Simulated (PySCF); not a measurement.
## Run report: SnHF3, energy and gradient calculation

The run: energy and gradient calculation of SnHF3, SMILES [H][Sn]([F])([F])[F]. Method and program: HF/BFD-VDZ, RHF, dispersion D3(BJ), core potentials bfd (PySCF 2.14.0).

The geometry comes from this level: GFN2-xTB. Figures and captions count atoms from 1; the log counts them from 0 in places.

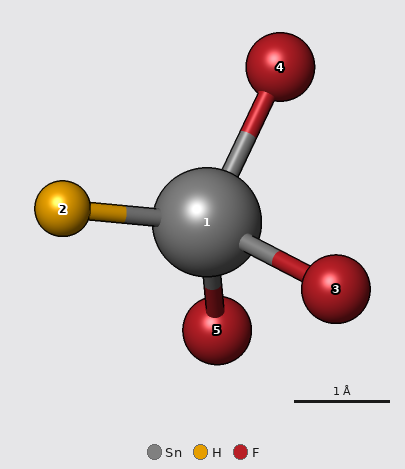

**Figure 1.** The structure as given in the input (ball-and-stick view, seen at a tilt; atoms are numbered from 1 in the order of the input). Sticks mark near contacts.

**Key numbers**

```tsv
quantity	value
outcome	converged
total energy	−75.954687 hartree
dispersion energy	−0.022092 hartree
basis functions	57
largest force	1.424 eV/Å
HOMO	−15.56 eV
LUMO	1.52 eV
dipole moment	4.96 D
hardware	1 thread of Arm Neoverse V2, 24 GiB of memory available, shared host
wall time	18 s
peak memory	0.13 GiB
```

**Input (run.py)**
```python
from pyscf import gto

molecule = gto.M(
    atom='''
Sn       0.001160      -0.001910       0.158480
H        0.011060      -0.016900       1.830520
F        1.723270       0.009710      -0.674170
F       -0.872260       1.500970      -0.641300
F       -0.863220      -1.491870      -0.673520
''',
    charge=0,
    verbose=4,
    basis='bfd-vdz',
    max_memory=1860,
    ecp='bfd',
)

calc0 = molecule.RHF()
calc0.disp = 'd3bj'
calc0.kernel()

e_final = calc0.e_tot
print('E(%s) = %.9f' % ('HF', e_final))
grad = calc0.nuc_grad_method().kernel()
dip = calc0.dip_moment()
pop, q = calc0.mulliken_pop()
```

Launch command:
```bash
OMP_NUM_THREADS=1 python run.py
```

**Output**
```
PySCF version 2.14.0

[INPUT] num. atoms = 5
[INPUT] num. electrons = 26
[INPUT] charge = 0
[INPUT] spin (= nelec alpha-beta = 2S) = 0
[INPUT] symmetry False subgroup None
[INPUT] Mole.unit = angstrom
[INPUT] Symbol           X                Y                Z      unit          X                Y                Z       unit  Magmom
[INPUT]  1 Sn     0.001160000000  -0.001910000000   0.158480000000 AA    0.002192082304  -0.003609376898   0.299483796221 Bohr   0.0
[INPUT]  2 H      0.011060000000  -0.016900000000   1.830520000000 AA    0.020900370938  -0.031936371505   3.459181465539 Bohr   0.0
[INPUT]  3 F      1.723270000000   0.009710000000  -0.674170000000 AA    3.256508338679   0.018349240670  -1.273996661398 Bohr   0.0
[INPUT]  4 F     -0.872260000000   1.500970000000  -0.641300000000 AA   -1.648332509413   2.836422221188  -1.211881363684 Bohr   0.0
[INPUT]  5 F     -0.863220000000  -1.491870000000  -0.673520000000 AA   -1.631249385247  -2.819225713455  -1.272768339417 Bohr   0.0

nuclear repulsion = 54.1591666700173
number of shells = 23
number of NR pGTOs = 217
number of NR cGTOs = 57
basis = bfd-vdz
ecp = bfd

******** <class 'pyscf.scf.hf.RHF'> ********
method = RHF
initial guess = minao
damping factor = 0
level_shift factor = 0
DIIS = <class 'pyscf.scf.diis.CDIIS'>
diis_start_cycle = 1
diis_space = 8
diis_damp = 0
SCF conv_tol = 1e-09
SCF conv_tol_grad = None
SCF max_cycles = 50
direct_scf = True
direct_scf_tol = 1e-13
Set gradient conv threshold to 3.16228e-05
Initial guess from minao.
Calc dispersion correction with DFTD3.
Parameters: xc=hf, version=d3bj, atm=False
init E= -75.0727149440163
  HOMO = -0.485046942672881  LUMO = -0.0481850592397928  gap/eV = 11.88762
cycle= 1 E= -75.8219296298336  delta_E= -0.749  |g|= 0.789  |ddm|= 2.48
  HOMO = -0.515760746169873  LUMO = 0.0379829087109051  gap/eV = 15.06813
cycle= 2 E= -75.9108129542439  delta_E= -0.0889  |g|= 0.52  |ddm|= 1.67
  HOMO = -0.582370345813635  LUMO = 0.043115383004686  gap/eV = 17.02033
cycle= 3 E= -75.9539295187756  delta_E= -0.0431  |g|= 0.0338  |ddm|= 0.563
  HOMO = -0.572789144733372  LUMO = 0.0548319275876636  gap/eV = 17.07844
cycle= 4 E= -75.9546176233153  delta_E= -0.000688  |g|= 0.00976  |ddm|= 0.0969
  HOMO = -0.57196909239689  LUMO = 0.0556442150162733  gap/eV = 17.07823
cycle= 5 E= -75.9546825734585  delta_E= -6.5e-05  |g|= 0.00243  |ddm|= 0.0298
  HOMO = -0.571806575326692  LUMO = 0.0556986311438088  gap/eV = 17.07529
cycle= 6 E= -75.954687398557  delta_E= -4.83e-06  |g|= 0.000398  |ddm|= 0.00855
  HOMO = -0.571700863292568  LUMO = 0.0557695825805933  gap/eV = 17.07434
cycle= 7 E= -75.9546874968682  delta_E= -9.83e-08  |g|= 4.88e-05  |ddm|= 0.00138
  HOMO = -0.571693778697222  LUMO = 0.0557680410789168  gap/eV = 17.07411
cycle= 8 E= -75.9546874976413  delta_E= -7.73e-10  |g|= 2.02e-05  |ddm|= 9.49e-05
  HOMO = -0.571692894715508  LUMO = 0.0557677543484294  gap/eV = 17.07407
Extra cycle  E= -75.9546874977264  delta_E= -8.52e-11  |g|= 1.24e-05  |ddm|= 3.81e-05
converged SCF energy = -75.9546874977264
E(HF) = -75.954687498

******** <class 'pyscf.grad.rhf.Gradients'> for <class 'pyscf.scf.hf.RHF'> ********
unit = Eh/Bohr
Calc dispersion correction with DFTD3.
Parameters: xc=hf, version=d3bj, atm=False
--------------- RHF gradients ---------------
         x                y                z
0 Sn     0.0003094727    -0.0004554317     0.0276785481
1 H     0.0000007631     0.0000253973     0.0030198700
2 F     0.0137840237     0.0000913141    -0.0102981544
3 F    -0.0071525256     0.0122836242    -0.0100741335
4 F    -0.0069417339    -0.0119449038    -0.0103261302
----------------------------------------------
Dipole moment(X, Y, Z, Debye):  0.03278, -0.05155,  4.96372
 ** Mulliken pop  **
pop of  0 Sn 5s           1.07442
pop of  0 Sn 6s          -0.13557
pop of  0 Sn 5px          0.36451
pop of  0 Sn 5py          0.36462
pop of  0 Sn 5pz          0.89912
pop of  0 Sn 6px         -0.10649
pop of  0 Sn 6py         -0.10654
pop of  0 Sn 6pz         -0.32819
pop of  0 Sn 5dxy         0.04635
pop of  0 Sn 5dyz         0.03138
pop of  0 Sn 5dz^2        0.09784
pop of  0 Sn 5dxz         0.03098
pop of  0 Sn 5dx2-y2      0.04671
pop of  1 H 1s            0.95049
pop of  1 H 2s           -0.02005
pop of  1 H 2px          -0.00025
pop of  1 H 2py          -0.00025
pop of  1 H 2pz           0.00521
pop of  2 F 2s            1.89004
pop of  2 F 3s            0.08314
pop of  2 F 2px           1.71428
pop of  2 F 2py           1.87345
pop of  2 F 2pz           1.83350
pop of  2 F 3px           0.05227
pop of  2 F 3py           0.07658
pop of  2 F 3pz           0.06996
pop of  2 F 3dxy          0.00035
pop of  2 F 3dyz          0.00010
pop of  2 F 3dz^2         0.00026
pop of  2 F 3dxz          0.00068
pop of  2 F 3dx2-y2       0.00059
pop of  3 F 2s            1.89000
pop of  3 F 3s            0.08320
pop of  3 F 2px           1.83237
pop of  3 F 2py           1.75198
pop of  3 F 2pz           1.83678
pop of  3 F 3px           0.07041
pop of  3 F 3py           0.05818
pop of  3 F 3pz           0.07045
pop of  3 F 3dxy          0.00054
pop of  3 F 3dyz          0.00052
pop of  3 F 3dz^2         0.00026
pop of  3 F 3dxz          0.00023
pop of  3 F 3dx2-y2       0.00041
pop of  4 F 2s            1.89004
pop of  4 F 3s            0.08314
pop of  4 F 2px           1.83336
pop of  4 F 2py           1.75433
pop of  4 F 2pz           1.83352
pop of  4 F 3px           0.07044
pop of  4 F 3py           0.05840
pop of  4 F 3pz           0.06997
pop of  4 F 3dxy          0.00053
pop of  4 F 3dyz          0.00054
pop of  4 F 3dz^2         0.00026
pop of  4 F 3dxz          0.00024
pop of  4 F 3dx2-y2       0.00041
 ** Mulliken atomic charges  **
charge of    0Sn =      1.72085
charge of    1H =      0.06485
charge of    2F =     -0.59519
charge of    3F =     -0.59534
charge of    4F =     -0.59517
```

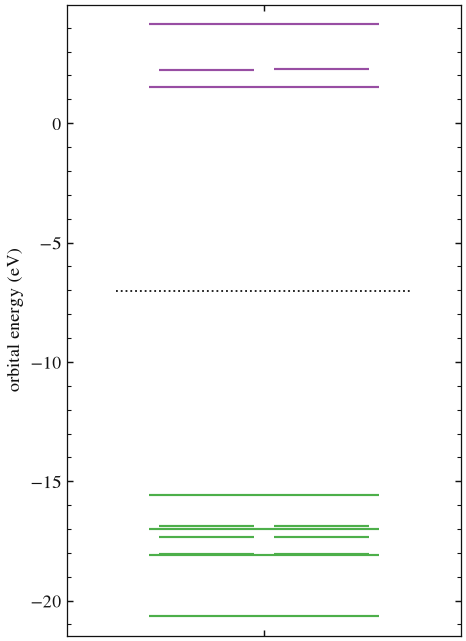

**Figure 2.** Orbital energies near the frontier; the dotted line parts filled from empty levels, and levels within 0.02 eV of each other stand side by side. Highest filled −15.56 eV, lowest empty 1.52 eV, 17.08 eV apart.
